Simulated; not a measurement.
## Run report: Si₂H₅Cl₃O, geometry relaxation (part 1 of 2)

System: Si₂H₅Cl₃O.
Method: RKS PBE/def2-SVP.

The input holds or restrains some coordinates. It belongs to a series of runs on one base structure; here: pulled along the bonds that form and break, towards end B. Figures and captions count atoms from 1; the log counts them from 0 in places.

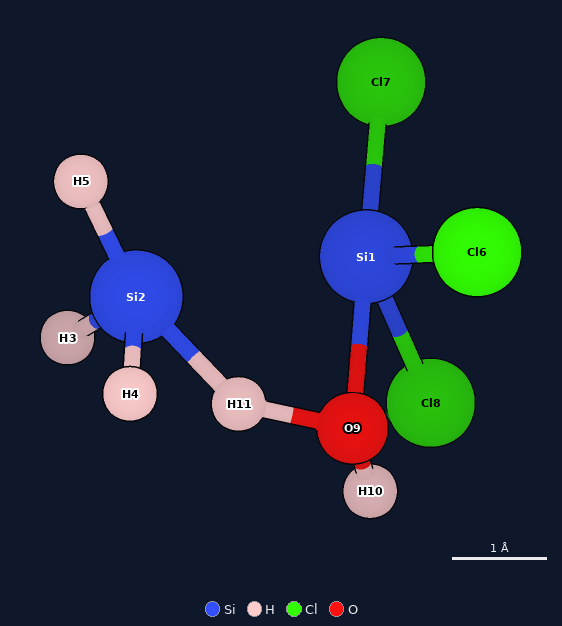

Figure 1. The structure as given in the input (ball-and-stick view, seen at a tilt; atoms are numbered from 1 in the order of the input). Bond lengths as drawn: Cl–Si 2.13 Å, H–O 1.01 to 1.25 Å, H–Si 1.46 to 1.60 Å and O–Si 1.98 Å.

### Summary

```json
{"quantity": "outcome", "value": "converged under the restraints of the input"}
{"quantity": "total energy", "value": "−55411.8189 eV"}
{"quantity": "mean-field energy", "value": "−55411.8189 eV"}
{"quantity": "largest force (length of the vector) at the end, held atoms and coordinates included", "value": "0.959 eV/Å"}
{"quantity": "hardware", "value": "4 threads of Arm Neoverse V1, 24 GiB of memory available, shared host"}
{"quantity": "wall time", "value": "33 s (CPU time 2.1 min)"}
{"quantity": "peak memory", "value": "0.2 GiB"}
```

### Input
```yaml
crystal:
  periodic: [false, false, false]
  atoms:
    - { symbol: Si, position_ang: [0.0, 0.0, 0.0] }
    - { symbol: Si, position_ang: [0.0, 0.0, 2.57] }
    - { symbol: H, position_ang: [-1.3148, -0.4067, 3.0574] }
    - { symbol: H, position_ang: [1.0096, -0.9353, 3.0574] }
    - { symbol: H, position_ang: [0.3052, 1.342, 3.0574] }
    - { symbol: Cl, position_ang: [2.0086, 0.0, -0.7093] }
    - { symbol: Cl, position_ang: [-1.0032, 1.7381, -0.7093] }
    - { symbol: Cl, position_ang: [-1.0032, -1.7381, -0.7093] }
    - { symbol: O, position_ang: [0.7368, -1.7285, 0.6243] }
    - { symbol: H, position_ang: [0.102, -2.4744, 0.3777] }
    - { symbol: H, position_ang: [0.5442, -1.2768, 1.7744] }
basis:
  gaussian: { orbitals: def2-SVP }
hamiltonian:
  xc: pbe
relax:
  f_tol: 0.15
  max_steps: 25
  restrain:
    - { distance: [0, 8], at: 1.68, k: 30.0 }
    - { distance: [10, 1], at: 1.46, k: 30.0 }
    - { distance: [0, 1], at: 3.42, k: 30.0 }
    - { distance: [10, 8], at: 2.21, k: 30.0 }
output:
  orbitals: {}
```

Launched with:
```bash
dft run input.yaml --threads 4 --pin off --max-ram 5120MiB --backend cpu --events-out ev --progress --plain --runs-dir out
```

### Log
```
The last accepted step is kept in [file] (removed where the run ends without a failure and the disk answers)
Engine: dft, aarch64-unknown-linux-gnu
Functional definition: PBE
  parameter kappa = 0.804
  parameter beta = 0.06672455060314922
  exchange = pbe_x(kappa = kappa, mu = beta*pi^2/3)
  correlation = pbe_c(beta = beta)
1410 factors; their error is unknown
mean field evaluation 1: about -55401.4741 eV, gradient 5.4e1 eV
mean field evaluation 2: about -55307.2479 eV, gradient 1.8e2 eV
mean field evaluation 4: about -55406.6027 eV, gradient 1.4e1 eV
mean field evaluation 8: about -55407.1532 eV, gradient 1.2e-1 eV
mean field evaluation 16: about -55407.0549 eV, gradient 1.1e-3 eV
mean field -55407.05494619 eV, -2036.1717130217 hartree, gradient 1.2e-5 eV, S^2 0.000000; 0 other end points of the search recorded, 0 dependent functions left out
the calculation of the forces begins
reference -55407.05498157 eV, -2036.1717143219 hartree; 46, 46 occupied and 83, 83 virtual orbitals, 1410 factors
relax step   1: F+E_penalty+E_count = -55407.05494619 eV  Δ(F+E_penalty+E_count) = +0.000e0 eV  max|allowed force component| = 6.071e0 eV/Å  E_restraint = 26.28887342 eV  max|allowed force component, restraints' pulls added| = 2.489e1 eV/Å  Δτ_max = 0.0000 Å  (29 SCF iters, accepted)
  distance Si 0 - O 8 = 1.9800 Å
  distance H 10 - Si 1 = 1.5998 Å
  distance Si 0 - Si 1 = 2.5700 Å
  distance H 10 - O 8 = 1.2505 Å
these checks for a lower state are left out or cut short: starts, cluster_reference, orbital_swaps, neighbouring_geometries, increment
1410 factors; their error is unknown
mean field -55406.18945283 eV, -2036.1399067275 hartree, gradient 9.1e-6 eV, S^2 0.000000; 0 other end points of the search recorded, 0 dependent functions left out
[... from here on the field's lines of each further geometry are left out, up to the last ...]
relax step   2: F+E_penalty+E_count = -55406.18945283 eV  Δ(F+E_penalty+E_count) = +8.655e-1 eV  max|allowed force component| = 4.639e0 eV/Å  E_restraint = 11.52472427 eV  max|allowed force component, restraints' pulls added| = 1.700e1 eV/Å  Δτ_max = 0.1949 Å  (38 SCF iters, accepted)
relax step   3: F+E_penalty+E_count = -55406.03452073 eV  Δ(F+E_penalty+E_count) = +1.549e-1 eV  max|allowed force component| = 4.189e0 eV/Å  E_restraint = 2.35330648 eV  max|allowed force component, restraints' pulls added| = 6.778e0 eV/Å  Δτ_max = 0.1950 Å  (41 SCF iters, accepted)
relax step   4: F+E_penalty+E_count = -55407.34331563 eV  Δ(F+E_penalty+E_count) = -1.309e0 eV  max|allowed force component| = 2.726e0 eV/Å  E_restraint = 0.11439965 eV  max|allowed force component, restraints' pulls added| = 2.170e0 eV/Å  Δτ_max = 0.1962 Å  (36 SCF iters, accepted)
relax step   5: F+E_penalty+E_count = -55408.69880914 eV  Δ(F+E_penalty+E_count) = -1.355e0 eV  max|allowed force component| = 2.454e0 eV/Å  E_restraint = 0.02268505 eV  max|allowed force component, restraints' pulls added| = 2.483e0 eV/Å  Δτ_max = 0.1950 Å  (34 SCF iters, accepted)
relax step   6: F+E_penalty+E_count = -55409.62383429 eV  Δ(F+E_penalty+E_count) = -9.250e-1 eV  max|allowed force component| = 1.771e0 eV/Å  E_restraint = 0.02739605 eV  max|allowed force component, restraints' pulls added| = 1.262e0 eV/Å  Δτ_max = 0.1918 Å  (29 SCF iters, accepted)
relax step   7: F+E_penalty+E_count = -55410.31501937 eV  Δ(F+E_penalty+E_count) = -6.912e-1 eV  max|allowed force component| = 9.831e-1 eV/Å  E_restraint = 0.02113359 eV  max|allowed force component, restraints' pulls added| = 1.084e0 eV/Å  Δτ_max = 0.1948 Å  (28 SCF iters, accepted)
relax step   8: F+E_penalty+E_count = -55410.64056092 eV  Δ(F+E_penalty+E_count) = -3.255e-1 eV  max|allowed force component| = 1.195e0 eV/Å  E_restraint = 0.00859329 eV  max|allowed force component, restraints' pulls added| = 7.033e-1 eV/Å  Δτ_max = 0.1916 Å  (29 SCF iters, accepted)
relax step   9: F+E_penalty+E_count = -55410.88815183 eV  Δ(F+E_penalty+E_count) = -2.476e-1 eV  max|allowed force component| = 1.027e0 eV/Å  E_restraint = 0.01049025 eV  max|allowed force component, restraints' pulls added| = 7.850e-1 eV/Å  Δτ_max = 0.1935 Å  (27 SCF iters, accepted)
relax step  10: F+E_penalty+E_count = -55411.05850511 eV  Δ(F+E_penalty+E_count) = -1.704e-1 eV  max|allowed force component| = 1.290e0 eV/Å  E_restraint = 0.01937115 eV  max|allowed force component, restraints' pulls added| = 5.224e-1 eV/Å  Δτ_max = 0.1999 Å  (29 SCF iters, accepted)
relax step  11: F+E_penalty+E_count = -55411.19745694 eV  Δ(F+E_penalty+E_count) = -1.390e-1 eV  max|allowed force component| = 1.594e0 eV/Å  E_restraint = 0.04322951 eV  max|allowed force component, restraints' pulls added| = 3.652e-1 eV/Å  Δτ_max = 0.1948 Å  (28 SCF iters, accepted)
relax step  12: F+E_penalty+E_count = -55411.32136379 eV  Δ(F+E_penalty+E_count) = -1.239e-1 eV  max|allowed force component| = 1.613e0 eV/Å  E_restraint = 0.04836054 eV  max|allowed force component, restraints' pulls added| = 4.956e-1 eV/Å  Δτ_max = 0.1999 Å  (27 SCF iters, accepted)
relax step  13: F+E_penalty+E_count = -55411.44122895 eV  Δ(F+E_penalty+E_count) = -1.199e-1 eV  max|allowed force component| = 1.418e0 eV/Å  E_restraint = 0.04143585 eV  max|allowed force component, restraints' pulls added| = 7.406e-1 eV/Å  Δτ_max = 0.1946 Å  (28 SCF iters, accepted)
relax step  14: F+E_penalty+E_count = -55411.58036796 eV  Δ(F+E_penalty+E_count) = -1.391e-1 eV  max|allowed force component| = 1.344e0 eV/Å  E_restraint = 0.02946617 eV  max|allowed force component, restraints' pulls added| = 5.344e-1 eV/Å  Δτ_max = 0.1977 Å  (29 SCF iters, accepted)
relax step  15: F+E_penalty+E_count = -55411.69546709 eV  Δ(F+E_penalty+E_count) = -1.151e-1 eV  max|allowed force component| = 1.246e0 eV/Å  E_restraint = 0.03864236 eV  max|allowed force component, restraints' pulls added| = 9.081e-1 eV/Å  Δτ_max = 0.1951 Å  (28 SCF iters, accepted)
relax step  16: F+E_penalty+E_count = -55411.77998173 eV  Δ(F+E_penalty+E_count) = -8.451e-2 eV  max|allowed force component| = 1.096e0 eV/Å  E_restraint = 0.01945645 eV  max|allowed force component, restraints' pulls added| = 3.868e-1 eV/Å  Δτ_max = 0.2000 Å  (29 SCF iters, accepted)
relax step  17: F+E_penalty+E_count = -55411.80937647 eV  Δ(F+E_penalty+E_count) = -2.939e-2 eV  max|allowed force component| = 1.022e0 eV/Å  E_restraint = 0.01495870 eV  max|allowed force component, restraints' pulls added| = 2.203e-1 eV/Å  Δτ_max = 0.1997 Å  (34 SCF iters, accepted)
the calculation of the forces begins
reference -55411.81892335 eV, -2036.3467859531 hartree; 46, 46 occupied and 83, 83 virtual orbitals, 1410 factors
relax step  18: F+E_penalty+E_count = -55411.81888590 eV  Δ(F+E_penalty+E_count) = -9.509e-3 eV  max|allowed force component| = 9.160e-1 eV/Å  E_restraint = 0.01364852 eV  max|allowed force component, restraints' pulls added| = 1.431e-1 eV/Å  Δτ_max = 0.1828 Å  (28 SCF iters, accepted)
  distance Si 0 - O 8 = 1.6715 Å
  distance H 10 - Si 1 = 1.4733 Å
  distance Si 0 - Si 1 = 3.4430 Å
  distance H 10 - O 8 = 2.2215 Å
1410 factors; their error is unknown
mean field evaluation 160: about -55411.8189 eV, gradient 2.1e-3 eV
```

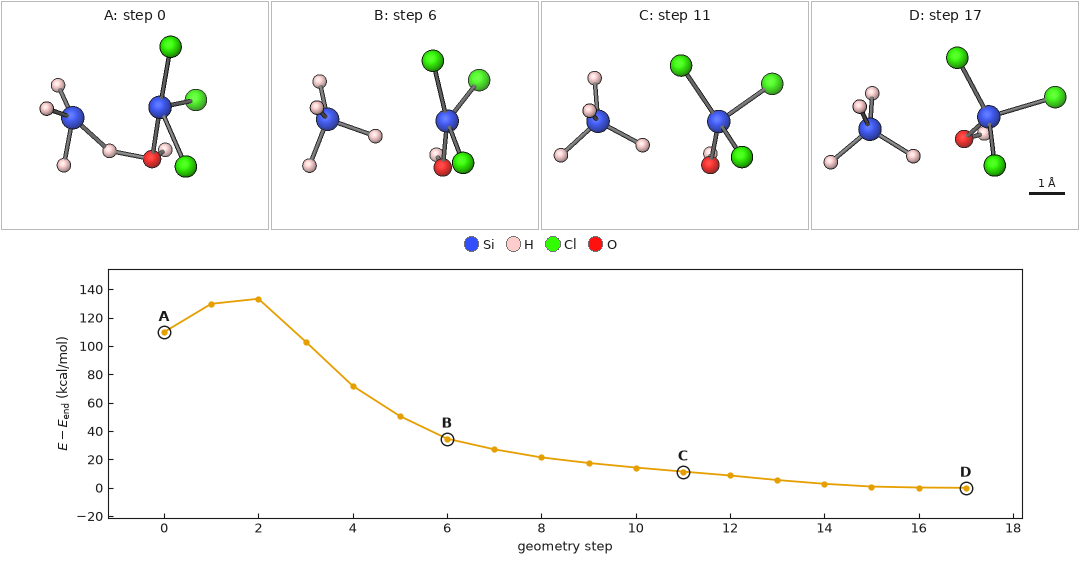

Figure 2. Frames of the restrained relaxation (ball-and-stick view, seen at a tilt) above the curves, on which the letters mark them (the first geometry is step 0 here and step 1 in the log).

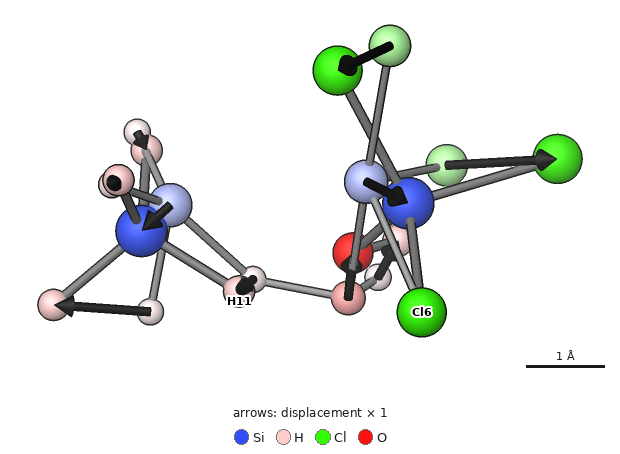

Figure 3. Start (faint) and end (solid) with the displacements as black arrows, at true length (ball-and-stick view, seen at a tilt). The two geometries are laid on each other by the best rigid fit. The energy falls by 109.9 kcal/mol in 17 geometry steps. Largest force component: 6.1 eV/Å at the start, 0.92 eV/Å at the end. The largest move after the best rigid fit is that of Cl8, 1.64 Å. By element the largest moves are Cl 1.64 Å, H 1.27 Å, O 0.81 Å, Si 0.77 Å. Among the contacts that change: O9–H11 1.251 → 2.222 Å, Si1–O9 1.980 → 1.671 Å, Si2–H11 1.600 → 1.473 Å, Si1–Cl6 2.130 → 2.054 Å. Among the angles that change: Cl7–Si1–O9 173.4° → 114.7°, H4–Si2–H11 54.5° → 108.4°, Cl8–Si1–O9 64.4° → 105.7°. (Atoms are counted from 1 in the order of the input.)

```
mean field -55411.81888590 eV, -2036.3467845771 hartree, gradient 1.7e-5 eV, S^2 0.000000; 1 other end points of the search recorded, 0 dependent functions left out
the calculation of the forces begins
reference -55411.81892335 eV, -2036.3467859531 hartree; 46, 46 occupied and 83, 83 virtual orbitals, 1410 factors
Total energy: -55411.81892335 eV, -2036.3467859531 hartree
Atom 0 at     0.001113    -0.616989    -0.412927 Å, force    -0.005760    -0.371250    -0.382185 eV/Å
Atom 1 at     0.352040     0.016533     2.953029 Å, force    -0.150088     0.241793     0.916035 eV/Å
Atom 2 at    -0.992809    -0.642244     2.993559 Å, force    -0.009608    -0.005312    -0.000256 eV/Å
Atom 3 at     1.117047    -0.398507     4.184226 Å, force     0.022040    -0.012583    -0.028221 eV/Å
Atom 4 at     0.198453     1.511817     2.977041 Å, force     0.010934    -0.016207     0.004593 eV/Å
Atom 5 at     1.834736     0.252540    -0.727585 Å, force     0.003975     0.023795    -0.073449 eV/Å
Atom 6 at    -1.348543     0.798521     0.235626 Å, force     0.004793     0.000710    -0.008629 eV/Å
Atom 7 at    -0.709880    -1.294332    -2.240709 Å, force     0.000304     0.005112    -0.045835 eV/Å
Atom 8 at     0.112552    -1.972335     0.558878 Å, force    -0.173947     0.101055    -0.332205 eV/Å
Atom 9 at    -0.298009    -2.732243     0.102902 Å, force    -0.017861    -0.087898    -0.001831 eV/Å
Atom 10 at     1.118500    -0.402461     1.766660 Å, force     0.315218     0.120785    -0.048018 eV/Å
Dipole moment:    -0.101866    -0.270507    -0.089874 e Å
```

### Trajectory as extended XYZ (Å, eV, eV/Å), 18 frames, from step=1 to step=18
```
11
Properties=species:S:1:pos:R:3:forces:R:3 step=1 energy=-55407.05495
Si    0.0000    0.0000    0.0000    1.1254  -0.7534   0.9402
Si    0.0000    0.0000    2.5700   -1.7949   3.3176  -0.7578
H    -1.3148   -0.4067    3.0574   -0.6415  -0.3657   0.3185
H     1.0096   -0.9353    3.0574    0.7076  -0.6863   0.4368
H     0.3052    1.3420    3.0574    0.3215   0.6515   0.4494
Cl    2.0086    0.0000   -0.7093   -0.3423   1.4203  -0.5563
Cl   -1.0032    1.7381   -0.7093    0.2969  -0.6431   0.1152
Cl   -1.0032   -1.7381   -0.7093   -5.3770   0.9436  -4.3452
O     0.7368   -1.7285    0.6243    2.8639  -0.7286   6.0705
H     0.1020   -2.4744    0.3777    0.9909   0.3510   1.0009
H     0.5442   -1.2768    1.7744    1.8495  -3.5068  -3.6722
11
Properties=species:S:1:pos:R:3:forces:R:3 step=2 energy=-55406.18945
Si    0.0388   -0.0841   -0.1714    0.5915  -1.1428   2.2294
Si   -0.0080    0.0116    2.7481   -1.5851   2.0652  -1.6776
H    -1.3398   -0.4165    3.0741   -0.9610  -0.4507   0.6917
H     1.0279   -0.9518    3.0746    0.9126  -0.9505   1.0449
H     0.3133    1.3687    3.0772    0.5570   1.0590   0.5135
Cl    2.0254    0.0239   -0.7328    0.4155   1.5879  -1.0118
Cl   -0.9951    1.7210   -0.7105    0.4547  -0.8806   0.0905
Cl   -1.0858   -1.7409   -0.7816   -4.6386   0.7515  -3.6541
O     0.7712   -1.7270    0.5042    1.6682  -1.2271   4.5348
H     0.1062   -2.4707    0.3736    1.2433   0.6692   0.6083
H     0.5311   -1.2139    1.9352    1.3420  -1.4809  -3.3695
11
Properties=species:S:1:pos:R:3:forces:R:3 step=3 energy=-55406.03452
Si    0.0874   -0.2029   -0.2802    0.3414  -1.7180   1.3428
Si   -0.0324    0.0343    2.8995   -0.9119   0.6003  -0.5739
H    -1.3691   -0.4276    3.0982   -1.0906  -0.4019   0.7643
H     1.0414   -0.9683    3.1096    0.6910  -0.6869   1.6128
H     0.3304    1.4004    3.0888    0.6482   1.0951   0.0424
Cl    2.0456    0.0678   -0.7659    0.9009   1.8767  -1.0489
Cl   -0.9738    1.6816   -0.7032    0.8002  -1.4629   0.4956
Cl   -1.1900   -1.7275   -0.8599   -4.1892   0.6634  -2.8637
O     0.8117   -1.7568    0.3197    1.8419  -0.0926   2.6586
H     0.1306   -2.4536    0.3765    0.3433   0.0656   0.2167
H     0.5034   -1.1270    2.1076    0.6247   0.0612  -2.6468
```
